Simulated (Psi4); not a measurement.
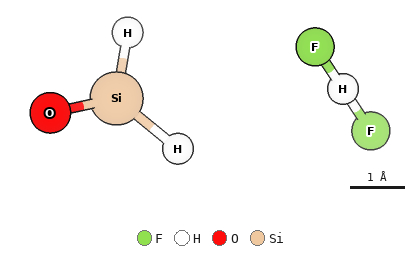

Figure 1. The input geometry (ball-and-stick view, seen on its broad side).

Run report: SiH$_{3}$OF$_{2}$ (charge −1), interaction calculation (part 1 of 2)

SiH$_{3}$OF$_{2}$, charge −1, SMILES F[H-]F.O=[SiH2], computed with SAPT2/aug-cc-pVDZ, RHF (Psi4 1.11).

Input file (f2h3osi.py)
```python
import psi4

psi4.set_memory(1600000000)
psi4.set_num_threads(1)
psi4.set_output_file('psi4.out', False)

m = psi4.geometry("""
-1 1
F     -0.973200     0.344400    -0.491000
H      0.000000     0.000000     0.000000
F      0.973200    -0.344400     0.491000
--
0 1
O      2.286360    -4.729340    -1.741910
Si     1.217280    -3.915000    -1.040900
H      0.490580    -2.781260    -1.667950
H      0.770790    -4.155250     0.355480
units angstrom
symmetry c1
no_reorient
no_com
""")

options = {'basis': 'aug-cc-pVDZ', 'reference': 'rhf', 'scf_type': 'df', 'freeze_core': 'true'}
psi4.set_options(options)

e, wfn = psi4.energy("sapt2", return_wfn=True)
print('E =', round(e, 9))
```

Command:
```bash
python f2h3osi.py
```

The program's output
```
Psi4 1.11 release

   => Loading Basis Set <=

    Name: AUG-CC-PVDZ
    Role: ORBITAL
    Keyword: BASIS

   => Loading Basis Set <=

    Name: AUG-CC-PVDZ
    Role: ORBITAL
    Keyword: BASIS

  //>>>>>>>>>>>>>>>>>>>>>>>>>>>>>>>>>>>//
  //              Dimer HF             //
  //<<<<<<<<<<<<<<<<<<<<<<<<<<<<<<<<<<<//

   => Loading Basis Set <=

    Name: AUG-CC-PVDZ
    Role: ORBITAL
    Keyword: BASIS

         ---------------------------------------------------------
                                   SCF
                              RHF Reference
                        1 Threads,   1525 MiB Core
         ---------------------------------------------------------

  ==> Geometry <==

    Molecular point group: c1
    Full point group: C1

    Geometry (in Angstrom), charge = -1, multiplicity = 1:

       Center              X                  Y                   Z               Mass
    ------------   -----------------  -----------------  -----------------  -----------------
         F           -0.973200000000     0.344400000000    -0.491000000000    18.998403162730
         H            0.000000000000     0.000000000000     0.000000000000     1.007825032230
         F            0.973200000000    -0.344400000000     0.491000000000    18.998403162730
         O            2.286360000000    -4.729340000000    -1.741910000000    15.994914619570
         SI           1.217280000000    -3.915000000000    -1.040900000000    27.976926534650
         H            0.490580000000    -2.781260000000    -1.667950000000     1.007825032230
         H            0.770790000000    -4.155250000000     0.355480000000     1.007825032230

  Running in c1 symmetry.

  Rotational constants: A =      0.33991  B =      0.01640  C =      0.01589 [cm^-1]
  Rotational constants: A =  10190.36078  B =    491.79672  C =    476.32991 [MHz]
  Nuclear repulsion =  131.964495458390218

  Charge       = -1
  Multiplicity = 1
  Electrons    = 44
  Nalpha       = 22
  Nbeta        = 22

  ==> Algorithm <==

  SCF Algorithm Type is DF.
  DIIS enabled.
  MOM disabled.
  Fractional occupation disabled.
  Guess Type is SAD.
  Energy threshold   = 1.00e-08
  Density threshold  = 1.00e-08
  Integral threshold = 1.00e-12

  ==> Primary Basis <==

  Basis Set: AUG-CC-PVDZ
    Blend: AUG-CC-PVDZ
    Number of shells: 53
    Number of basis functions: 123
    Number of Cartesian functions: 131
    Spherical Harmonics?: true
    Max angular momentum: 2

   => Loading Basis Set <=

    Name: (AUG-CC-PVDZ AUX)
    Role: JKFIT
    Keyword: DF_BASIS_SCF

  ==> Integral Setup <==

  DFHelper Memory: AOs need 0.055 GiB; user supplied 1.118 GiB.
  SCF_SUBTYPE=INCORE selected. In-core MEM_DF algorithm will be used.
  Using in-core AOs.

  ==> MemDFJK: Density-Fitted J/K Matrices <==

    J tasked:                   Yes
    K tasked:                   Yes
    wK tasked:                   No
    Memory [MiB]:              1144
    Algorithm:                 Core
    Schwarz Cutoff:           1E-12
    Mask sparsity (%):       6.0678
    Fitting Condition:        1E-10

   => Auxiliary Basis Set <=

  Basis Set: (AUG-CC-PVDZ AUX)
    Blend: AUG-CC-PVDZ-JKFIT
    Number of shells: 160
    Number of basis functions: 482
    Number of Cartesian functions: 558
    Spherical Harmonics?: true
    Max angular momentum: 3

  Minimum eigenvalue in the overlap matrix is 8.1757784714E-04.
  Reciprocal condition number of the overlap matrix is 1.1951262928E-04.
    Using symmetric orthogonalization.

  ==> Pre-Iterations <==

  SCF Guess: Superposition of Atomic Densities via on-the-fly atomic UHF (no occupation information).

   -------------------------
    Irrep   Nso     Nmo
   -------------------------
     A        123     123
   -------------------------
    Total     123     123
   -------------------------

  ==> Iterations <==

                           Total Energy        Delta E     RMS |[F,P]|

   @DF-RHF iter SAD:  -562.66497321427755   -5.62665e+02   0.00000e+00
   @DF-RHF iter   1:  -564.23254497638970   -1.56757e+00   6.41749e-03 ADIIS/DIIS
   @DF-RHF iter   2:  -564.30678359451019   -7.42386e-02   5.61987e-03 ADIIS/DIIS
   @DF-RHF iter   3:  -564.48191280255833   -1.75129e-01   5.77240e-04 ADIIS/DIIS
   @DF-RHF iter   4:  -564.48385906957401   -1.94627e-03   1.78701e-04 ADIIS/DIIS
   @DF-RHF iter   5:  -564.48414510572798   -2.86036e-04   2.60031e-05 DIIS
   @DF-RHF iter   6:  -564.48415823285620   -1.31271e-05   8.41506e-06 DIIS
   @DF-RHF iter   7:  -564.48416065492188   -2.42207e-06   3.09697e-06 DIIS
   @DF-RHF iter   8:  -564.48416101815315   -3.63231e-07   9.37905e-07 DIIS
   @DF-RHF iter   9:  -564.48416104587307   -2.77199e-08   1.98666e-07 DIIS
   @DF-RHF iter  10:  -564.48416104645094   -5.77870e-10   8.30253e-08 DIIS
   @DF-RHF iter  11:  -564.48416104653711   -8.61746e-11   1.94848e-08 DIIS
   @DF-RHF iter  12:  -564.48416104654950   -1.23919e-11   5.64703e-09 DIIS
  Energy and wave function converged.

  ==> Post-Iterations <==

    Orbital Energies [Eh]
    ---------------------

    Doubly Occupied:

       1A    -68.729346     2A    -25.996039     3A    -25.989024
       4A    -20.411309     5A     -6.075119     6A     -4.182389
       7A     -4.180664     8A     -4.178840     9A     -1.285821
      10A     -1.239645    11A     -1.145113    12A     -0.581460
      13A     -0.491230    14A     -0.433152    15A     -0.413985
      16A     -0.354723    17A     -0.354133    18A     -0.348610
      19A     -0.327317    20A     -0.327086    21A     -0.326313
      22A     -0.307505

    Virtual:

      23A      0.126572    24A      0.138756    25A      0.153582
      26A      0.168045    27A      0.198400    28A      0.210833
      29A      0.216036    30A      0.221385    31A      0.277252
      32A      0.287486    33A      0.314957    34A      0.336846
      35A      0.365890    36A      0.371447    37A      0.391745
      38A      0.399094    39A      0.409170    40A      0.423589
      41A      0.433518    42A      0.454196    43A      0.470764
      44A      0.488686    45A      0.490997    46A      0.497143
      47A      0.517309    48A      0.539728    49A      0.541022
      50A      0.551354    51A      0.570607    52A      0.590456
      53A      0.594245    54A      0.607911    55A      0.666470
      56A      0.681299    57A      0.722857    58A      0.743096
      59A      0.768189    60A      0.812368    61A      0.823135
      62A      0.839221    63A      0.858604    64A      0.914831
      65A      0.934156    66A      1.001124    67A      1.070207
      68A      1.170913    69A      1.179578    70A      1.185962
      71A      1.249784    72A      1.276373    73A      1.349444
      74A      1.359518    75A      1.403338    76A      1.490642
      77A      1.563172    78A      1.601186    79A      1.614555
      80A      1.643734    81A      1.665338    82A      1.696794
      83A      1.702408    84A      1.731887    85A      1.760929
      86A      1.765304    87A      1.776146    88A      1.864672
      89A      1.911391    90A      1.975797    91A      1.980678
      92A      1.991639    93A      1.996962    94A      2.020411
      95A      2.041296    96A      2.067625    97A      2.142911
      98A      2.201077    99A      2.256990   100A      2.328362
     101A      2.450792   102A      2.497176   103A      2.757591
     104A      2.760038   105A      3.038874   106A      3.131252
     107A      3.787355   108A      3.802841   109A      3.823836
     110A      3.847174   111A      3.861971   112A      3.869966
     113A      3.922317   114A      5.143932   115A      5.156036
     116A      5.173356   117A      5.191358   118A      5.254745
     119A      5.265219   120A      5.268924   121A      5.324619
     122A      5.344803   123A      5.862223

    Final Occupation by Irrep:
              A
    DOCC [    22 ]
    NA   [    22 ]
    NB   [    22 ]

  @DF-RHF Final Energy:  -564.48416104654950

   => Energetics <=

    Nuclear Repulsion Energy =            131.9644954583902177
    One-Electron Energy =               -1057.5396661713277808
    Two-Electron Energy =                 361.0910096663880609
    Total Energy =                       -564.4841610465493886

Computation Completed

Properties will be evaluated at   0.000000,   0.000000,   0.000000 [a0]

Properties computed using the SCF density matrix

 Multipole Moments:

 ------------------------------------------------------------------------------------
     Multipole            Electronic (a.u.)      Nuclear  (a.u.)        Total (a.u.)
 ------------------------------------------------------------------------------------

 L = 1.  Multiply by 2.5417464519 to convert [e a0] to [Debye]
 Dipole X            :        -70.5030421           69.1529591           -1.3500830
 Dipole Y            :        189.4983764         -188.1812519            1.3171245
 Dipole Z            :         57.2639111          -56.3522945            0.9116167
 Magnitude           :                                                    2.0948952

 ------------------------------------------------------------------------------------

	total time  =          2 seconds =       0.03 minutes

  //>>>>>>>>>>>>>>>>>>>>>>>>>>>>>>>>>>>//
  //            Monomer A HF           //
  //<<<<<<<<<<<<<<<<<<<<<<<<<<<<<<<<<<<//

  ==> Geometry <==

    Molecular point group: c1
    Full point group: C1

    Geometry (in Angstrom), charge = -1, multiplicity = 1:

       Center              X                  Y                   Z               Mass
    ------------   -----------------  -----------------  -----------------  -----------------
         F           -0.973200000000     0.344400000000    -0.491000000000    18.998403162730
         H            0.000000000000     0.000000000000     0.000000000000     1.007825032230
         F            0.973200000000    -0.344400000000     0.491000000000    18.998403162730
      Gh(O)           2.286360000000    -4.729340000000    -1.741910000000    15.994914619570
      Gh(SI)          1.217280000000    -3.915000000000    -1.040900000000    27.976926534650
      Gh(H)           0.490580000000    -2.781260000000    -1.667950000000     1.007825032230
      Gh(H)           0.770790000000    -4.155250000000     0.355480000000     1.007825032230

  Running in c1 symmetry.

  Rotational constants: A =      0.33991  B =      0.01640  C =      0.01589 [cm^-1]
  Rotational constants: A =  10190.36078  B =    491.79672  C =    476.32991 [MHz]
  Nuclear repulsion =   27.080125616906727

  Charge       = -1
  Multiplicity = 1
  Electrons    = 20
  Nalpha       = 10
  Nbeta        = 10

  ==> Iterations <==

                           Total Energy        Delta E     RMS |[F,P]|

   @DF-RHF iter SAD:  -198.55858808118569   -1.98559e+02   0.00000e+00
   @DF-RHF iter   1:  -199.42727327090856   -8.68685e-01   4.29129e-03 ADIIS/DIIS
   @DF-RHF iter   2:  -199.48818240644610   -6.09091e-02   2.96175e-03 ADIIS/DIIS
   @DF-RHF iter   3:  -199.52602731994352   -3.78449e-02   1.03803e-04 ADIIS/DIIS
   @DF-RHF iter   4:  -199.52616865332917   -1.41333e-04   2.20665e-05 DIIS
   @DF-RHF iter   5:  -199.52617335302477   -4.69970e-06   3.48228e-06 DIIS
   @DF-RHF iter   6:  -199.52617350803303   -1.55008e-07   7.58587e-07 DIIS
   @DF-RHF iter   7:  -199.52617351681459   -8.78157e-09   1.41033e-07 DIIS
   @DF-RHF iter   8:  -199.52617351694289   -1.28296e-10   5.85103e-08 DIIS
   @DF-RHF iter   9:  -199.52617351696313   -2.02363e-11   5.27264e-09 DIIS
  Energy and wave function converged.

  ==> Post-Iterations <==

    Final Occupation by Irrep:
              A
    DOCC [    10 ]
    NA   [    10 ]
    NB   [    10 ]

  @DF-RHF Final Energy:  -199.52617351696313

   => Energetics <=

    Nuclear Repulsion Energy =             27.0801256169067273
    One-Electron Energy =                -340.3134450672112621
    Two-Electron Energy =                 113.7071459333413941
    Total Energy =                       -199.5261735169631265

Computation Completed

Properties will be evaluated at   0.000000,   0.000000,   0.000000 [a0]
```

Run time: the Psi4 run behind this (7 atoms in its input) needed 11 s of wall time on one thread of Intel Xeon at 2.6 GHz (Ice Lake). The host was shared with other jobs, which can slow a run.
